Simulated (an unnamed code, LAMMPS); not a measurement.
# Rapidly quenched Si24Mg76 (at. %) (110 atoms): cheaper and dearer calculations compared, part 3 of 3

Aim: see how far forces, energy and pressure of rapidly quenched Si24Mg76 (at. %) (110 atoms) move when the settings change, and what each change costs. A setting counts as converged where the r.m.s. difference of forces stays under 1 % of the r.m.s. force.

unnamed code; Kohn-Sham DFT, PBE, PAW (set soft_2), plane waves.

The cell: 26 Si and 84 Mg. The quench rate of 5 K/ps is many orders above laboratory rates. The network of bonds at the start is that of the classical potential that made the cell. Only the Γ point is sampled in the main run, in a cell whose shortest periodic width is 14 Å.

So far. Step 6 (Dispersion D4): Forces differ from the reference by 4.6 meV/Å r.m.s., 1.5 % of their size; the pressure by -1.3 GPa. The program warns that the dispersion model switches parameters near this geometry, so part of the change in forces and pressure may be an artefact. Step 7 (Functional BLYP): Forces differ from the reference by 54 meV/Å r.m.s., 18 % of their size; the pressure by +1.5 GPa.

## 8. Functional LDA

LDA has no gradient correction and tends to overbind.

This step: Kohn-Sham DFT, LDA, PAW (set soft_2), plane waves (unnamed code).

Contents of input.yaml:

```yaml
crystal:
  lattice:
    - [13.63599, 0.0, 0.0]
    - [0.0, 13.63599, 0.0]
    - [0.0, 0.0, 13.63599]
  atoms:
    [... the 110 atom lines of step 3 ...]
kpoints:
  mp_grid: { grid: [1, 1, 1] }
hamiltonian:
  xc: lda
scf:
  occupations: { method: methfessel_paxton, width: 0.15 }
output:
  forces: true
  stress: true
  populations: true
  dos:
    method: { smearing: { sigma: 0.08 } }
    de: 0.1
    projected: { site_lists: { Mg: [Mg], Si: [Si] } }
  eigenvalues: true
```

Started as:

```bash
$ dft run input.yaml --threads 4 --pin off --max-ram 15872MiB --backend cpu --events-out ev --progress --plain --runs-dir out
```

Numbers of over 12 decimals in the logs are rounded to 6 here.

The program printed:

```text
[...]
Crystal: 110 atoms, lattice volume = 2535.479 Å³
Basis set: ecut = 420 eV, 49509 PW (Γ)
Bands: 582, of which v1, the nominal top of the filled ones, is band 472 counted from 1 (471 counted from 0)
Symmetry: 1 space group operations
[...]
k-points: 1
[...]
SCF iter   1: F=—  HF=-175541.493131 eV  |F-HF|=—  |Δ(HF+E_count)|=         —  Δρ=6.46e-3  dr2=2.11e0  ethr=1.77e-3  ⟨swp⟩=9.0  Hψ=2407  notcnv=0
[...]
SCF iter   8: F=—  HF=-175540.934126 eV  |F-HF|=—  |Δ(HF+E_count)|=   9.16e-7  S|Δr|=    0.00e0  Δρ=2.45e-6  dr2=4.50e-7  ethr=4.18e-10  ⟨swp⟩=2.0  Hψ=965  notcnv=0
SCF iter   9: F=-175540.934126 eV  HF=-175540.934126 eV  |F-HF|=2.54e-8  |Δ(HF+E_count)|=   7.73e-8  S|Δr|=    0.00e0  Δρ=7.09e-7  dr2=4.43e-8  ethr=1.06e-11  ⟨swp⟩=11.0  Hψ=2772  notcnv=0
SCF 1 converged in 9 iterations: F = -175540.934126 eV  dr2 = 4.43e-8
[...]
SCF converged after 9 iterations
[...]
Free energy (F): -175540.934126 eV
[...]
Internal energy: -175540.955915 eV  (E = F + TS)
E sigma→0 (E₀):  -175540.939574 eV
Entropy (-TS):   0.021789 eV (0.198 meV/atom)
Fermi energy:    5.363300 eV
[...]
Σ components = -175540.934126   (vs F -175540.934126, Δ=0.00e0)
--- Forces (eV/Å), atoms counted from 1 ---
  atom   1  Si     0.15873776    -0.25745617    -0.18469103
  atom   2  Si    -0.37170019    -0.26783909    -0.05326904
  atom   3  Si     0.78738107    -0.31743814    -0.26970119
  atom   4  Si     0.27050535    -0.03436564     0.12973109
[...]
atom 110  Mg    -0.16323668     0.23914564    -0.33267654
  max |Σ_I F_I| component: 4.45e-5 eV/Å
--- Stress (GPa, compression-positive) ---
       -3.827371       0.445923      -0.060263
        0.445923      -4.397727      -0.016568
       -0.060263      -0.016568      -3.946465
  P = ⅓ Tr σ = -4.0572 GPa (-40.572 kbar)
--- Band table (eV) ---
[...]
--- Löwdin populations: 110 sites ---
  site symbol       q [e]
     0     Si      5.8245
     1     Si      5.4100
     2     Si      5.7480
[...]
109     Mg      9.2097
  spilling = 0.028779 (of n_electrons = 944.000000)
```

Run time: 56 s. Hardware: 4 threads of Arm Neoverse V1, shared host; peak memory 3.4 GiB.

Forces differ from the reference by 38 meV/Å r.m.s., 13 % of their size; the pressure by -2.1 GPa.

## 9. Cutoff 500 eV

A higher cutoff tests whether the basis of the reference is converged. It goes from 420 to 500 eV.

This step: Kohn-Sham DFT, PBE, PAW (set soft_2), plane waves (unnamed code).

input.yaml, as its differences from that of step 8:

```diff
@@ -10,3 +10,3 @@
 hamiltonian:
-  xc: lda
+  xc: pbe
 scf:
@@ -16,3 +16,3 @@
   stress: true
-  populations: true
+  populations: intrinsic
   dos:
@@ -22 +22,3 @@
   eigenvalues: true
+basis:
+  ecutwfc: "500 eV"
```

The program printed:

```text
[...]
Crystal: 110 atoms, lattice volume = 2535.479 Å³
Basis set: ecut = 500 eV, 64373 PW (Γ), exchange–correlation on 200×200×200 points (8 copies of the dense FFT grid, shifted against one another)
Bands: 582, of which v1, the nominal top of the filled ones, is band 472 counted from 1 (471 counted from 0)
Symmetry: 1 space group operations
[...]
k-points: 1
[...]
SCF iter   1: F=—  HF=-178113.493499 eV  |F-HF|=—  |Δ(HF+E_count)|=         —  Δρ=3.03e-3  dr2=1.64e0  ethr=1.77e-3  ⟨swp⟩=8.0  Hψ=2403  notcnv=0
[...]
SCF iter   8: F=—  HF=-178113.306234 eV  |F-HF|=—  |Δ(HF+E_count)|=   2.66e-7  S|Δr|=    0.00e0  Δρ=1.73e-6  dr2=2.64e-7  ethr=1.51e-10  ⟨swp⟩=2.0  Hψ=973  notcnv=0
SCF iter   9: F=-178113.306233 eV  HF=-178113.306234 eV  |F-HF|=1.43e-8  |Δ(HF+E_count)|=   2.35e-8  S|Δr|=    0.00e0  Δρ=5.21e-7  dr2=2.53e-8  ethr=1.06e-11  ⟨swp⟩=11.0  Hψ=2583  notcnv=0
SCF 1 converged in 9 iterations: F = -178113.306233 eV  dr2 = 2.53e-8
[...]
SCF converged after 9 iterations
[...]
Free energy (F): -178113.306233 eV
[...]
Internal energy: -178113.326138 eV  (E = F + TS)
E sigma→0 (E₀):  -178113.311210 eV
Entropy (-TS):   0.019905 eV (0.181 meV/atom)
Fermi energy:    5.560727 eV
[...]
Σ components = -178113.306233   (vs F -178113.306233, Δ=0.00e0)
--- Forces (eV/Å), atoms counted from 1 ---
  atom   1  Si     0.14035296    -0.24659610    -0.18464082
  atom   2  Si    -0.39819070    -0.29405307    -0.03505738
  atom   3  Si     0.85302573    -0.36278165    -0.23336621
  atom   4  Si     0.27229384    -0.01612903     0.16345888
[...]
atom 110  Mg    -0.16315055     0.26158088    -0.35190712
  max |Σ_I F_I| component: 3.57e-6 eV/Å
--- Stress (GPa, compression-positive) ---
       -1.731978       0.469247      -0.023207
        0.469247      -2.395078      -0.037855
       -0.023207      -0.037855      -1.869138
  P = ⅓ Tr σ = -1.9987 GPa (-19.987 kbar)
--- Band table (eV) ---
[...]
--- intrinsic populations: 110 sites ---
  site symbol       q [e]
     0     Si      6.4512
     1     Si      6.0630
     2     Si      6.2092
[...]
109     Mg      9.3406
  spilling = 0.000000 (of n_electrons = 944.000000)
```

Run time: 73 s. Hardware: 4 threads; peak memory 4.5 GiB.

Forces differ from the reference by 0.032 meV/Å r.m.s., 0.011 % of their size, well within a tolerance of 1 %; the energy by -0.16 meV/atom.

## 10. All settings compared

Each row is set against the plane-wave reference (Kohn-Sham DFT, PBE, PAW (set soft_2), plane waves; r.m.s. force component 0.300 eV/Å). Energies are set beside the reference only for runs with its functional, potentials and electron count. The program adds a Pulay correction for the finite basis to its stress, so pressure follows the cutoff otherwise than in a code without one. Times are for 4 threads of Arm Neoverse V1, shared host. The reference's time includes grids, which some other runs skip.

```
             run  Δ force, r.m.s. (meV/Å)  share of r.m.s. force (%)  Δ energy (meV/atom)  Δ pressure (GPa)  cycles    time  host memory (GiB)
       reference                        -                          -                    -                 -       9    60 s                3.6
spin polarised §                    0.004                     0.0013                    0                 0      14    97 s                6.0
    k-mesh 2×2×2                     80.4                       26.7                -21.6            -0.166       8  11 min                 11
 dispersion D4 ‡                     4.55                       1.52                    -             -1.27       9    57 s                3.7
 functional BLYP                     54.0                       18.0                    -              1.48      10    61 s                3.7
  functional LDA                     38.2                       12.7                    -             -2.06       9    56 s                3.4
   cutoff 500 eV                    0.032                     0.0107               -0.157           -0.0012       9    73 s                4.5
```

‡ The program warns that the dispersion model switches parameters near this geometry, so part of these differences may be an artefact. § No starting moments were typed, so this run doesn't test for magnetism.

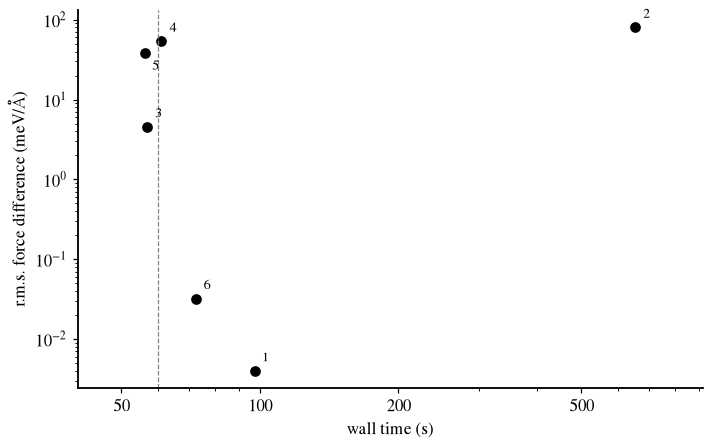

Force difference from the reference against wall time; the dashed line marks the reference's time. Points: 1 spin polarised; 2 k-mesh 2×2×2; 3 dispersion D4; 4 functional BLYP; 5 functional LDA; 6 cutoff 500 eV.

## 11. The reference in detail

With the settings judged, the reference run is read for its physics.

Neighbours are counted within 3.73 Å (Mg-Mg), 3.35 Å (Mg-Si), cutoffs set anew for this text.

Length of the force by element and coordination:

```
element  coordination  atoms  mean length of the force (eV/Å)  spread  least   most
     Mg           all     84                            0.458   0.206  0.135   1.08
     Mg             8      2                            0.705   0.305  0.401   1.01
     Mg             9     17                            0.419   0.189  0.230  0.955
     Mg            10     22                            0.558   0.235  0.162   1.08
     Mg            11     25                            0.429   0.165  0.201  0.873
     Mg            12     18                            0.383   0.146  0.135  0.649
     Si           all     26                            0.505   0.278  0.123   1.23
     Si             7      2                            0.641   0.247  0.394  0.888
     Si             8      8                            0.616   0.245  0.264  0.991
     Si             9     13                            0.488   0.271  0.240   1.23
     Si            10      2                            0.125  0.0018  0.123  0.127
     Si            11      1                            0.342       0  0.342  0.342
```

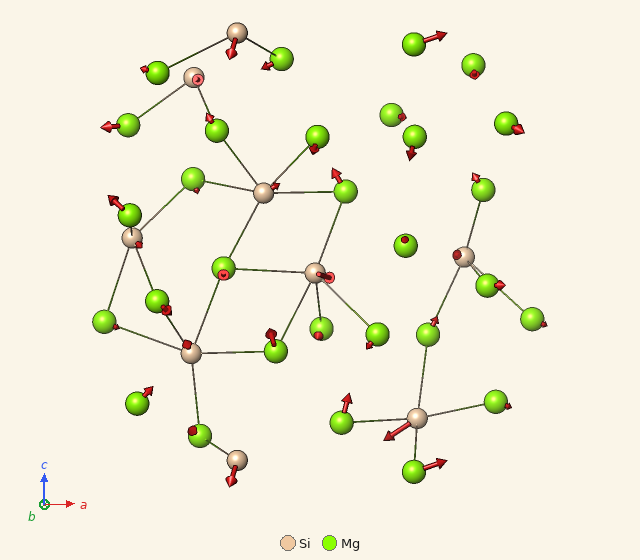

Forces as arrows; the longest in the cell is 1.23 eV/Å. Drawn is a slice 4 Å thick, seen along the normal of the ac plane. Bonds to atoms that aren't drawn are left out.

States in the cell by windows of 1 eV, zero at the Fermi level; the larger projections on atomic orbitals stand beside the total:

```
from (eV)  to (eV)  total  Mg s  Si p  Si s
      -10       -9    2.0   0.9   0.1   1.1
       -9       -8   17.5   5.9   0.6  10.9
       -8       -7   27.6   5.8   1.0  20.5
       -7       -6    5.0   0.6   0.4   3.8
       -6       -5    8.8   5.7   2.4   0.5
       -5       -4   34.2  16.4  14.1   2.9
       -4       -3   45.0  18.4  22.1   2.4
       -3       -2   36.3  13.0  18.2   1.6
       -2       -1   49.7  11.9  27.9   2.1
       -1        0   45.7  14.4  16.7   1.6
        0        1   54.2  17.8  12.0   1.2
        1        2   52.8  14.1  10.0   0.8
        2        3   58.6  11.1   7.5   0.7
```

The stored curve holds about 272 of the 944 electrons; the rest, give or take the few that broadening carries across the Fermi level, lie in deeper levels below its range.

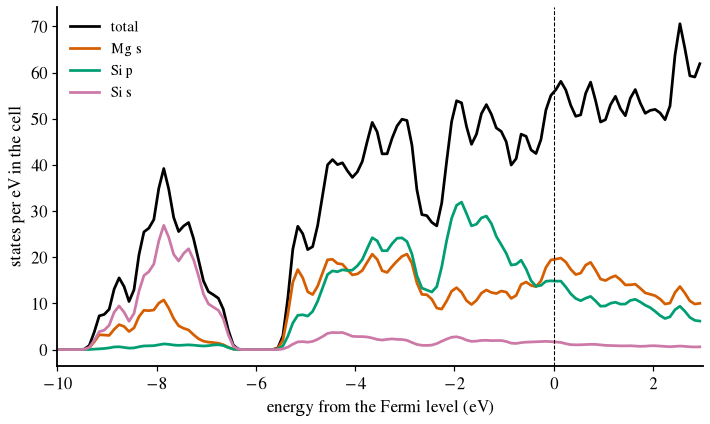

Total and projected density of states, with the broadening of the input.

The levels nearest the highest filled one (over half full), pooled over k-points and spins:

```
level less the highest filled one (eV)  occupation
                                -0.167        2.06
                                -0.106        2.04
                               -0.0713        1.95
                                -0.052        1.86
                               -0.0256        1.68
                                     0        1.44
                                0.0602       0.784
                                 0.118       0.244
                                 0.148        0.07
                                 0.163       0.012
                                 0.195      -0.055
                                 0.200       -0.06
```

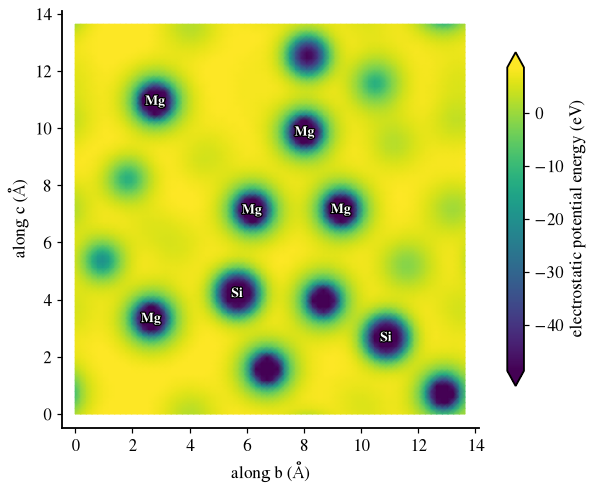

Electrostatic potential energy in the bc plane at fractional x = 0.478, with atoms of Si and Mg within 0.2 Å of it. With pseudopotentials it is smooth inside the atoms' cores, unlike the true potential. The map starts off the cell's origin, so that atoms lie inside it.

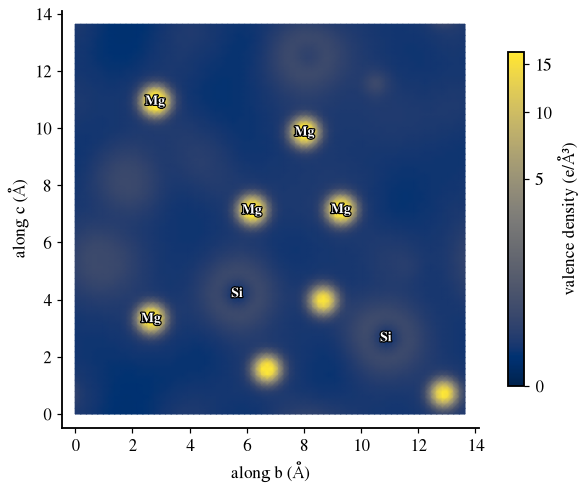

Valence density in the bc plane at fractional x = 0.478, with atoms of Si and Mg within 0.2 Å of it. It is the smooth field of the valence electrons, not physical close to the nuclei. The map starts off the cell's origin, so that atoms lie inside it. The colour scale is stretched toward low values.

## 12. Structure statistics

These statistics describe the geometry on which the runs were made.

Density 1.82 g/cm³, 23.05 Å³ an atom.

Pair distribution functions g(r), in bins of 0.2 Å:

```
r (Å)  total  Mg-Mg  Mg-Si  Si-Si
 2.50   0.08   0.00   0.21   0.00
 2.70   0.85   0.08   2.24   0.00
 2.90   2.92   1.31   5.86   0.69
 3.10   2.97   3.05   3.20   0.63
 3.30   1.84   2.69   0.69   0.53
 3.50   0.96   1.46   0.22   0.49
 3.70   0.43   0.53   0.24   0.66
 3.90   0.59   0.62   0.51   0.79
 4.10   0.49   0.60   0.22   1.06
 4.30   0.64   0.65   0.55   1.15
 4.50   0.73   0.93   0.39   0.89
 4.70   0.76   0.75   0.69   1.36
 4.90   1.05   0.99   1.04   1.75
 5.10   1.20   1.13   1.23   1.71
 5.30   1.26   1.37   1.05   1.50
 5.50   1.10   1.09   1.08   1.27
 5.70   1.11   0.88   1.50   1.03
 5.90   1.21   1.09   1.37   1.38
 6.10   1.19   1.12   1.36   0.73
 6.30   1.03   1.13   0.94   0.52
 6.50   0.78   0.80   0.86   0.14
 6.70   0.79   0.80   0.78   0.67
```

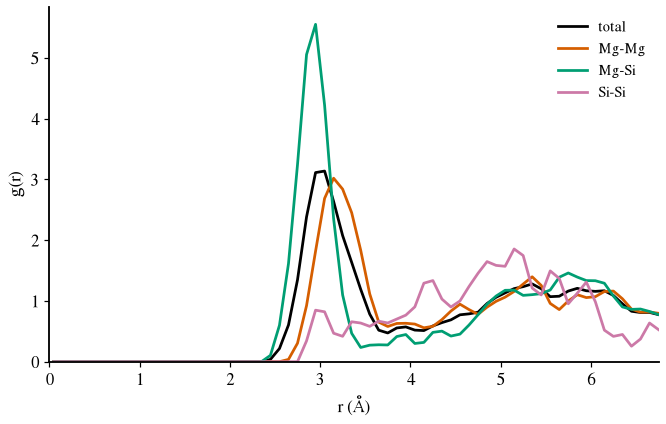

Pair distribution functions, lightly smoothed.

Bonds by pair of elements; cutoffs follow the first minimum of g(r), held within bounds set by covalent radii, and pairs that aren't listed don't count as bonded (cutoffs were set anew for this text, so counts can differ from the run's own analysis):

```
pair A-B  cutoff (Å)  bonds  mean length (Å)  spread (Å)  shortest (Å)  B about A  A about B
   Mg-Mg        3.73    327             3.25       0.215           2.7       7.79       7.79
   Mg-Si        3.35    226             2.95       0.159          2.58       2.69       8.69
```

How many atoms have how many bonded neighbours:

```
element  mean  7  8   9  10  11  12
     Mg  10.5  0  2  17  22  25  18
     Si  8.69  2  8  13   2   1   0
```

For some of the pairs, g(r) has its first main peak near 3.2 Å (Mg-Mg) and 2.9 Å (Mg-Si). Counting bonds as in the table, 30 % of Mg atoms have 11 and 50 % of Si atoms have 9 bonded neighbours.

Local excerpt of 11 atoms (numbers count through the whole input) about Si14, which bears the longest force; x, y, z are measured from there.

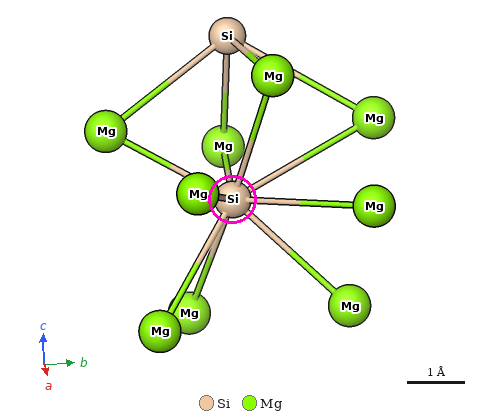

The atoms of the table, within 3.2 Å (arrows a, b, c point along x, y, z); some may hide others; the central atom is ringed.

```
 atom      x      y      z  distance (Å)  bonds     Fx     Fy  Fz (eV/Å)
 Si14   0.00   0.00   0.00          0.00      9   0.52   1.08      -0.24
 Mg72  -0.18  -2.21   1.30          2.58     11   0.04  -0.58       0.34
 Mg77   0.34   2.00  -1.95          2.81      9  -0.10  -0.33      -0.15
 Mg46   1.02   0.70   2.53          2.82     11  -0.26   0.09       0.47
Mg103  -1.31  -0.75  -2.42          2.85      9  -0.09   0.70       0.46
 Mg80  -2.91   0.03   0.17          2.92     12   0.03   0.48      -0.24
 Mg82   1.89  -1.48  -1.84          3.02     10  -0.17  -0.07      -0.21
  Si4  -1.64   0.08   2.55          3.03      9   0.27  -0.02       0.16
 Mg58  -1.23   2.61   1.05          3.07     12   0.11  -0.06       0.06
 Mg83   2.83  -0.80   0.93          3.08     12  -0.03  -0.20       0.13
Mg106   2.08   2.38   0.35          3.18     11   0.02  -0.11       0.22
```

The column of bonds counts only the pairs Mg-Mg within 3.73 Å, Mg-Si within 3.35 Å; other neighbours, such as metal atoms beside each other in a compound, aren't counted, and periodic images can show an atom twice.

## 13. Results

```yaml
free_energy_per_atom: -1619.2117 eV/atom
pressure: -1.998 GPa
r_m_s_force_component: 0.3005 eV/Å
wall_time_of_the_7_dft_runs: 18 min
```

**Reading.** Tightening the reference moves its forces by 0.011 % with a cutoff of 500 eV and 27 % with the k-mesh 2×2×2, so it isn't converged in k-sampling. Dispersion D4 (1.5 %) is in doubt, since the dispersion model switches parameters near this geometry. Among the changes of functional, dispersion, potentials or spin set against this reference that can be judged, functional BLYP moves the forces most, by 54 meV/Å r.m.s. (18 %). Left aside here: spin polarised (0.004 meV/Å) and dispersion D4 (4.6 meV/Å).

Counting bands leaves a spacing of only 0.060 eV (at Γ alone), which the smearing bridges: 7 levels are partly filled by over 2 %, so a gap, if any, is small at this level. Counting bonds as in the table, 30 % of Mg atoms have 11 and 50 % of Si atoms have 9 bonded neighbours.

What to keep in mind: In the spin-polarised runs the search for a state of lower energy was switched off. The force components of 0.30 eV/Å r.m.s. hold both thermal displacement and the mismatch between the potential that made the cell and DFT. The pressure of -2.0 GPa is that of one thermal frame, in which the classical model's bond lengths enter as well as the volume, without the kinetic term.

[Logs are printed without paths, hosts, clocks, repeated set-up lines and the standing remarks that a program may print on its own settings, such as how far it seeks lower states.]

[Hosts, paths, dates, database ids (printed as entryN), source tags and the programs' standing remarks are cut or masked in the printed files.]
